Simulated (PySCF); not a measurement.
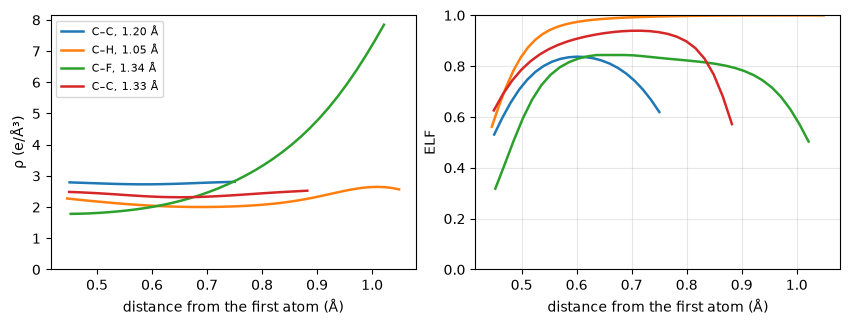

C5H4F2. Total electron density and ELF along straight lines between neighbouring atoms. The curves leave out the atomic cores.

Geometry: GFN2-xTB, NEB image 0 of 0 to 8.

Computed with PySCF, PBE0/pcSseg-1, SCF density, gas phase, non-relativistic.

```xyz
11

C     2.3413   -0.7742   -0.0184
C     1.2556   -0.2653   -0.0718
C    -0.0605    0.2495   -0.1264
C    -0.2680    1.5631   -0.1942
F    -1.4987    2.0890   -0.2531
C    -1.1850   -0.7541   -0.1032
F    -1.1196   -1.5322    1.0268
H     3.3013   -1.1943    0.0292
H     0.5083    2.3131   -0.2228
H    -1.1113   -1.4382   -0.9576
H    -2.1580   -0.2536   -0.0946
```

> What can be read from the curves?

C–C (1.20 Å): the density is about 2.7 e/Å³ at the midpoint; the ELF peaks at about 0.85 between the atoms: a multiple bond.
C–H (1.05 Å): ρ at the midpoint is about 2.1 e/Å³; the ELF climbs to about 1 towards the hydrogen, as it does in any bond to H (a covalent bond by its length).
C–F (1.34 Å): ρ at the midpoint is about 2.3 e/Å³; the ELF peaks at about 0.85 between the atoms; a polar covalent bond.
C–C (1.33 Å): the density is about 2.3 e/Å³ at the midpoint; the ELF peaks at about 0.95 between the atoms; a multiple bond.

The PBE0/pcSseg-1 NMR shielding run behind this (11 atoms in its input) needed 30 s of wall time on one thread of AMD EPYC, with a peak memory of 0.73 GiB. The host was shared, so the time is rough.
